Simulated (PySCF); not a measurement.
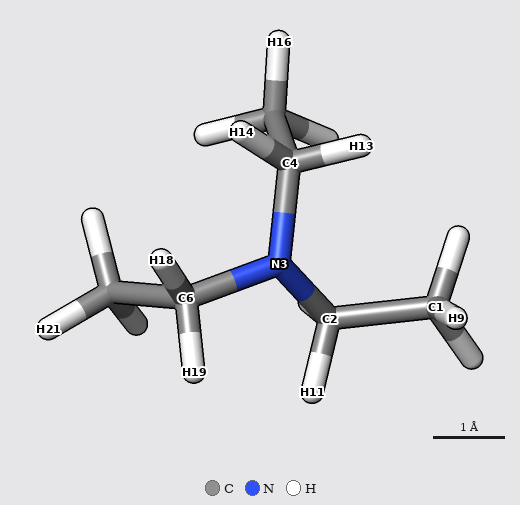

**Figure 1.** The structure as given in the input (stick view, seen at a tilt; atoms are numbered from 1 in the order of the input).

# Run report: C6H15N, geometry relaxation

System: C6H15N.
Method: PBE0-D3(BJ)/def2-SVP geometry optimisation from a GFN2-xTB Hessian, gas phase (PySCF 2.14.0).

The input:
```
{"job": {"kind": "geom", "xc": "PBE0", "basis": "def2-SVP", "d3": "d3bj", "grid": 1, "maxiter": 40}, "charge": 0, "multiplicity": 1}
C      2.339952     0.871520     0.084257
C      1.309123    -0.224397    -0.174503
N      0.162118    -0.098869     0.702269
C     -0.632808     1.101552     0.538094
C     -1.083065     1.466744    -0.883431
C     -0.564332    -1.327067     0.930835
C     -1.328145    -1.932273    -0.255566
H      1.978521     1.841625    -0.245340
H      2.561120     0.925548     1.146755
H      3.257237     0.647626    -0.455222
H      1.771053    -1.191997     0.041464
H      1.037053    -0.220012    -1.243246
H     -0.049720     1.940016     0.936053
H     -1.515274     0.990651     1.172972
H     -1.630058     0.653499    -1.351375
H     -1.733347     2.337339    -0.837847
H     -0.230024     1.713877    -1.510323
H     -1.268925    -1.142721     1.747706
H      0.163881    -2.063910     1.286750
H     -2.172466    -1.308387    -0.536548
H     -1.709093    -2.912571     0.021167
H     -0.673216    -2.048407    -1.115769
```

The first line tells a small driver script what to run in PySCF; the rest is the geometry in Å.

Run on 1 CPU thread, shared host.

Command:
```bash
OMP_NUM_THREADS=1 python <driver script> task.json out
```

What the program printed:
```
step      E/eV     max force
  0     -7941.79807   0.8154
  1     -7941.85695   0.1672
  2     -7941.85408   0.1748
  3     -7941.85967   0.0596
  4     -7941.86066   0.0758
  5     -7941.86089   0.0254
  6     -7941.86113   0.0254
```

Trajectory as extended XYZ (Å, eV, eV/Å), 7 frames, from step=0 to step=6:
```
22
Properties=species:S:1:pos:R:3:forces:R:3 step=0 energy=-7941.79807
C     2.3400    0.8715    0.0843   -0.4000  -0.5690  -0.2390
C     1.3091   -0.2244   -0.1745   -0.0410   0.5560   0.5950
N     0.1621   -0.0989    0.7023   -0.0500  -0.1560  -0.2180
C    -0.6328    1.1016    0.5381    0.2320  -0.2330  -0.4010
C    -1.0831    1.4667   -0.8834    0.1940  -0.1930   0.7120
C    -0.5643   -1.3271    0.9308   -0.0280   0.2070  -0.5060
C    -1.3281   -1.9323   -0.2556    0.3500   0.2780   0.6170
H     1.9785    1.8416   -0.2453   -0.0960   0.4720  -0.1270
H     2.5611    0.9255    1.1468    0.1020   0.0390   0.4570
H     3.2572    0.6476   -0.4552    0.4020   0.0090  -0.2370
H     1.7711   -1.1920    0.0415    0.0990  -0.2850  -0.0310
H     1.0371   -0.2200   -1.2432   -0.0070  -0.1100  -0.2850
H    -0.0497    1.9400    0.9361    0.0000   0.3150   0.1550
H    -1.5153    0.9907    1.1730   -0.2020   0.0430   0.2550
H    -1.6301    0.6535   -1.3514   -0.2390  -0.3040  -0.2500
H    -1.7333    2.3373   -0.8378   -0.2580   0.3850  -0.0630
H    -0.2300    1.7139   -1.5103    0.3140   0.1170  -0.3400
H    -1.2689   -1.1427    1.7477   -0.1510  -0.0440   0.2920
H     0.1639   -2.0639    1.2868    0.1290  -0.2250   0.1800
H    -2.1725   -1.3084   -0.5365   -0.3620   0.2210  -0.1940
H    -1.7091   -2.9126    0.0212   -0.2030  -0.4380   0.0420
H    -0.6732   -2.0484   -1.1158    0.2160  -0.0860  -0.4110
22
Properties=species:S:1:pos:R:3:forces:R:3 step=1 energy=-7941.85695
C     2.3256    0.8964    0.0653   -0.0850  -0.1440  -0.0010
C     1.3276   -0.2342   -0.1365   -0.0370   0.0510  -0.0130
N     0.1548   -0.1121    0.6989    0.0210  -0.0010  -0.0760
C    -0.6194    1.1013    0.5511    0.0150  -0.0570  -0.0440
C    -1.0900    1.4742   -0.8555   -0.0440   0.0110  -0.0500
C    -0.5797   -1.3366    0.9112    0.0180   0.0300  -0.0430
C    -1.3223   -1.9460   -0.2792    0.0440   0.0670   0.0900
H     1.9314    1.8621   -0.2776   -0.0220   0.0880  -0.0240
H     2.5818    0.9898    1.1294    0.0150   0.0270   0.0720
H     3.2463    0.6980   -0.4987    0.0690  -0.0050  -0.0510
H     1.8145   -1.1876    0.1316    0.0000   0.0020  -0.0350
H     1.0836   -0.3112   -1.2233    0.0510  -0.0200   0.0800
H    -0.0286    1.9446    0.9480   -0.0010   0.0530   0.0360
H    -1.4941    1.0100    1.2142   -0.0090   0.0240   0.0450
H    -1.7555    0.7076   -1.2894    0.0970   0.1250   0.0320
H    -1.6444    2.4298   -0.8217    0.0710  -0.1210  -0.0500
H    -0.2345    1.6075   -1.5422   -0.1380   0.0030   0.0490
H    -1.2986   -1.1579    1.7276   -0.0200  -0.0180   0.0570
H     0.1378   -2.0835    1.2929    0.0050  -0.0340   0.0380
H    -2.1529   -1.3090   -0.6115   -0.0490   0.0270  -0.0380
H    -1.7442   -2.9219   -0.0018   -0.0360  -0.0830   0.0020
H    -0.6496   -2.1019   -1.1337    0.0320  -0.0250  -0.0770
22
Properties=species:S:1:pos:R:3:forces:R:3 step=2 energy=-7941.85408
C     2.3332    0.8821    0.0668    0.0730   0.0660   0.0200
C     1.3211   -0.2282   -0.1510   -0.0050  -0.0490  -0.0500
N     0.1527   -0.1087    0.6869    0.0100   0.0210   0.0110
C    -0.6252    1.1026    0.5461   -0.0090   0.0310   0.0310
C    -1.0787    1.4856   -0.8628    0.0490  -0.0340   0.1030
C    -0.5764   -1.3325    0.9179    0.0060  -0.0270   0.0600
C    -1.3299   -1.9521   -0.2586   -0.0550  -0.0500  -0.1180
H     1.9426    1.8659   -0.2398    0.0150  -0.0310   0.0100
H     2.6110    0.9461    1.1312   -0.0100   0.0040  -0.0380
H     3.2457    0.6957   -0.5233   -0.0600   0.0050   0.0370
H     1.7973   -1.1936    0.0916    0.0000   0.0030   0.0010
H     1.0782   -0.2833   -1.2370   -0.0010  -0.0050   0.0080
H    -0.0519    1.9516    0.9646   -0.0140  -0.0280  -0.0080
H    -1.5070    0.9993    1.2007    0.0130  -0.0070  -0.0190
H    -1.6254    0.6766   -1.3574   -0.1040  -0.1280  -0.0580
H    -1.7375    2.3612   -0.8285   -0.0870   0.1470   0.0290
H    -0.2301    1.7467   -1.5068    0.1330   0.0190  -0.0810
H    -1.2876   -1.1515    1.7441    0.0200   0.0000  -0.0220
H     0.1431   -2.0786    1.3038   -0.0150   0.0220  -0.0100
H    -2.1437   -1.2986   -0.6169    0.0710  -0.0730   0.0360
H    -1.7845   -2.9136    0.0396    0.0450   0.0860  -0.0300
H    -0.6574   -2.1533   -1.1121   -0.0750   0.0270   0.0890
22
Properties=species:S:1:pos:R:3:forces:R:3 step=3 energy=-7941.85967
C     2.3332    0.8887    0.0734   -0.0250  -0.0230  -0.0050
C     1.3291   -0.2313   -0.1438   -0.0160   0.0120   0.0000
N     0.1552   -0.1105    0.6879    0.0080  -0.0010  -0.0190
C    -0.6206    1.1020    0.5441   -0.0040  -0.0130  -0.0080
C    -1.0902    1.4760   -0.8623    0.0180  -0.0080   0.0390
C    -0.5758   -1.3347    0.9127   -0.0020   0.0060  -0.0080
C    -1.3327   -1.9452   -0.2680    0.0290   0.0170   0.0460
H     1.9482    1.8623   -0.2643   -0.0080   0.0270  -0.0070
H     2.5847    0.9760    1.1405    0.0060   0.0030   0.0290
H     3.2569    0.6901   -0.4886    0.0280  -0.0010  -0.0210
H     1.8092   -1.1911    0.1120    0.0000  -0.0020  -0.0050
H     1.0926   -0.2967   -1.2309    0.0110  -0.0080   0.0160
H    -0.0364    1.9492    0.9466   -0.0010   0.0110   0.0100
H    -1.4951    1.0076    1.2086    0.0020   0.0060   0.0060
H    -1.7064    0.6900   -1.3191   -0.0290  -0.0270  -0.0150
H    -1.6897    2.3978   -0.8289   -0.0150   0.0370  -0.0010
H    -0.2409    1.6638   -1.5361    0.0240   0.0030  -0.0250
H    -1.2845   -1.1571    1.7401   -0.0020  -0.0070   0.0130
H     0.1445   -2.0823    1.2901    0.0070  -0.0070   0.0090
H    -2.1718   -1.3129   -0.5888   -0.0430   0.0350  -0.0220
H    -1.7465   -2.9260    0.0087   -0.0210  -0.0460   0.0140
H    -0.6733   -2.0962   -1.1348    0.0340  -0.0120  -0.0470
22
Properties=species:S:1:pos:R:3:forces:R:3 step=4 energy=-7941.86066
C     2.3324    0.8861    0.0729    0.0160   0.0330  -0.0080
C     1.3268   -0.2315   -0.1467    0.0060   0.0010   0.0180
N     0.1513   -0.1096    0.6812   -0.0130   0.0030   0.0130
C    -0.6190    1.1071    0.5467   -0.0200   0.0050   0.0090
C    -1.1021    1.4862   -0.8541   -0.0070   0.0040  -0.0400
C    -0.5791   -1.3332    0.9104    0.0090  -0.0170  -0.0030
C    -1.3179   -1.9595   -0.2739   -0.0380  -0.0060  -0.0510
H     1.9491    1.8621   -0.2640    0.0040  -0.0130   0.0040
H     2.5847    0.9735    1.1410   -0.0030  -0.0080  -0.0080
H     3.2568    0.6879   -0.4908   -0.0090   0.0010   0.0070
H     1.8047   -1.1925    0.1086    0.0030  -0.0060   0.0080
H     1.0958   -0.2975   -1.2336   -0.0120   0.0000  -0.0240
H    -0.0266    1.9516    0.9449    0.0000  -0.0130  -0.0090
H    -1.4867    1.0195    1.2223    0.0160  -0.0050  -0.0160
H    -1.7490    0.7139   -1.2986    0.0250   0.0350   0.0280
H    -1.6760    2.4267   -0.8166    0.0220  -0.0310  -0.0020
H    -0.2577    1.6472   -1.5448   -0.0340  -0.0080   0.0280
H    -1.2989   -1.1506    1.7279    0.0050   0.0070  -0.0120
H     0.1379   -2.0760    1.3067   -0.0120   0.0120  -0.0120
H    -2.1398   -1.3188   -0.6338    0.0540  -0.0440   0.0300
H    -1.7576   -2.9280    0.0177    0.0200   0.0380  -0.0160
H    -0.6398   -2.1453   -1.1242   -0.0340   0.0120   0.0540
22
Properties=species:S:1:pos:R:3:forces:R:3 step=5 energy=-7941.86089
C     2.3311    0.8906    0.0721    0.0060   0.0070   0.0020
C     1.3301   -0.2329   -0.1414    0.0010  -0.0090  -0.0130
N     0.1525   -0.1113    0.6843    0.0040   0.0000   0.0020
C    -0.6185    1.1044    0.5462   -0.0010   0.0030   0.0020
C    -1.0978    1.4811   -0.8562   -0.0070   0.0050  -0.0170
C    -0.5787   -1.3352    0.9093   -0.0030   0.0010   0.0050
C    -1.3251   -1.9529   -0.2743    0.0010  -0.0060   0.0020
H     1.9434    1.8636   -0.2680    0.0020  -0.0080   0.0030
H     2.5844    0.9821    1.1397   -0.0040  -0.0010  -0.0100
H     3.2557    0.6937   -0.4916   -0.0080   0.0000   0.0050
H     1.8119   -1.1905    0.1212   -0.0040   0.0100  -0.0010
H     1.0997   -0.3071   -1.2293    0.0020   0.0030   0.0130
H    -0.0273    1.9493    0.9447   -0.0010  -0.0060  -0.0030
H    -1.4876    1.0162    1.2191    0.0010  -0.0010  -0.0020
H    -1.7457    0.7094   -1.2982    0.0110   0.0200   0.0100
H    -1.6690    2.4229   -0.8221    0.0130  -0.0200  -0.0020
H    -0.2521    1.6379   -1.5452   -0.0210  -0.0060   0.0130
H    -1.2940   -1.1553    1.7311    0.0020   0.0000  -0.0030
H     0.1388   -2.0808    1.2972    0.0030   0.0010  -0.0020
H    -2.1554   -1.3168   -0.6151   -0.0040   0.0060  -0.0020
H    -1.7517   -2.9285    0.0079    0.0020   0.0010   0.0030
H    -0.6552   -2.1204   -1.1322    0.0050  -0.0010  -0.0030
22
Properties=species:S:1:pos:R:3:forces:R:3 step=6 energy=-7941.86113
C     2.3318    0.8894    0.0723   -0.0050  -0.0020   0.0020
C     1.3291   -0.2325   -0.1422   -0.0020  -0.0010  -0.0020
N     0.1522   -0.1105    0.6842    0.0010   0.0030  -0.0010
C    -0.6179    1.1059    0.5468   -0.0040  -0.0040   0.0000
C    -1.1014    1.4816   -0.8545   -0.0030   0.0010  -0.0140
C    -0.5796   -1.3341    0.9089    0.0030  -0.0010   0.0000
C    -1.3214   -1.9546   -0.2763    0.0000   0.0050   0.0020
H     1.9468    1.8623   -0.2696   -0.0010   0.0020  -0.0010
H     2.5821    0.9810    1.1403    0.0010   0.0010   0.0010
H     3.2570    0.6897   -0.4884    0.0030   0.0000  -0.0020
H     1.8096   -1.1908    0.1194    0.0010   0.0010  -0.0010
H     1.0981   -0.3048   -1.2297    0.0010   0.0000   0.0020
H    -0.0238    1.9500    0.9420   -0.0010   0.0000   0.0000
H    -1.4850    1.0196    1.2224    0.0030   0.0010  -0.0010
H    -1.7551    0.7122   -1.2918    0.0120   0.0190   0.0090
H    -1.6676    2.4261   -0.8197    0.0100  -0.0150  -0.0050
H    -0.2576    1.6325   -1.5472   -0.0220  -0.0040   0.0120
H    -1.2977   -1.1527    1.7276    0.0000  -0.0010   0.0000
H     0.1372   -2.0786    1.3003   -0.0010   0.0000   0.0000
H    -2.1502   -1.3189   -0.6221    0.0010   0.0000  -0.0010
H    -1.7492   -2.9291    0.0074   -0.0010  -0.0040   0.0010
H    -0.6479   -2.1245   -1.1309    0.0020  -0.0020  -0.0020
```

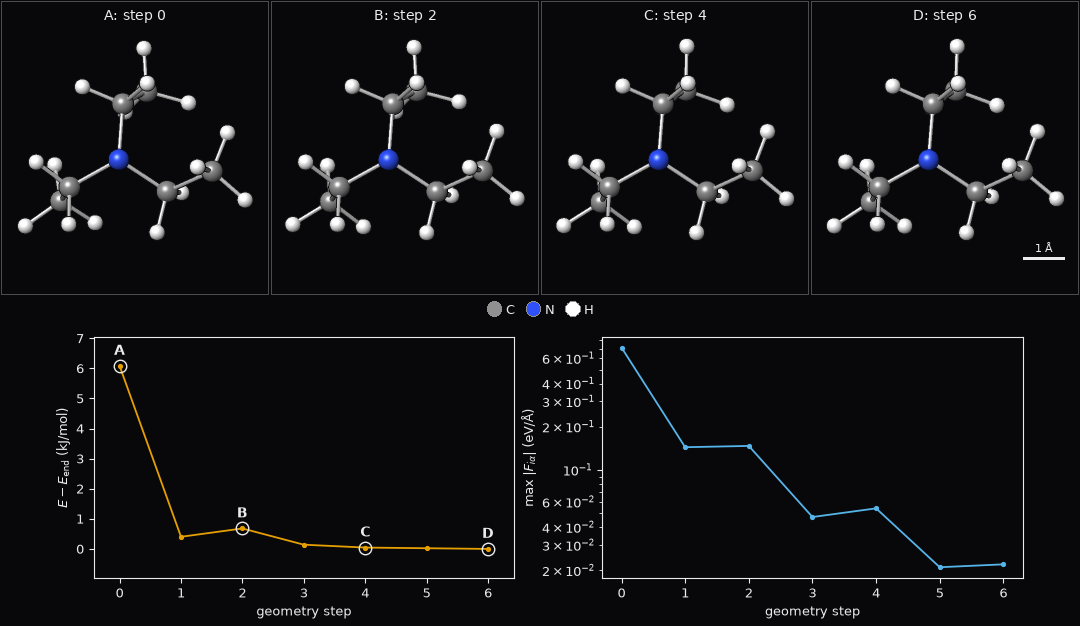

**Figure 2.** Frames of the relaxation (ball-and-stick view, seen at a tilt) above the curves, on which the letters mark them (steps are counted from 0).

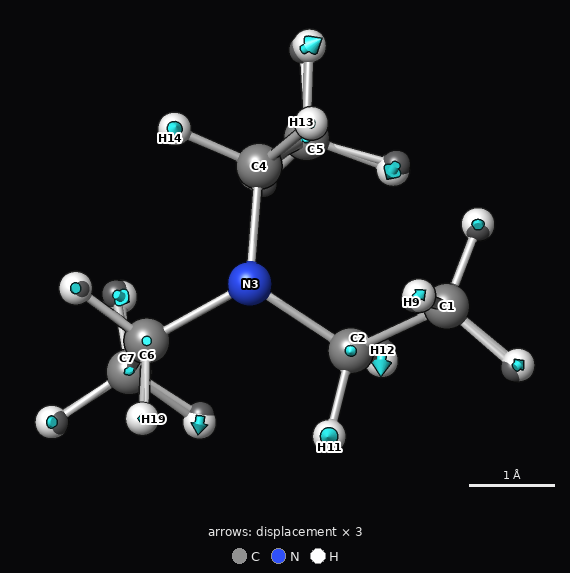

**Figure 3.** Start (faint) and end (solid) with the displacements as teal arrows, magnified 3 times (ball-and-stick view, seen at a tilt). The two geometries are laid on each other by the best rigid fit. The atom that moves furthest after the best rigid fit is H15 (0.15 Å). By element the largest moves are H 0.15 Å, C 0.04 Å, N 0.02 Å. Among the contacts that change: C1–H10 1.087 → 1.100 Å, C2–H12 1.103 → 1.114 Å, C1–C2 1.527 → 1.520 Å, C2–N3 1.449 → 1.443 Å. Over 6 geometry steps the energy falls by 6.08 kJ/mol. The largest force component goes from 0.71 to 0.022 eV/Å. (Atoms are counted from 1 in the order of the input.)

Key numbers:

| quantity | value |
| --- | --- |
| outcome | converged |
| total energy | −291.858016 hartree |
| wall time | 82 s |
| peak memory | 0.73 GiB |

Hardware: one thread of Arm Neoverse V2. The machine was shared with other jobs.
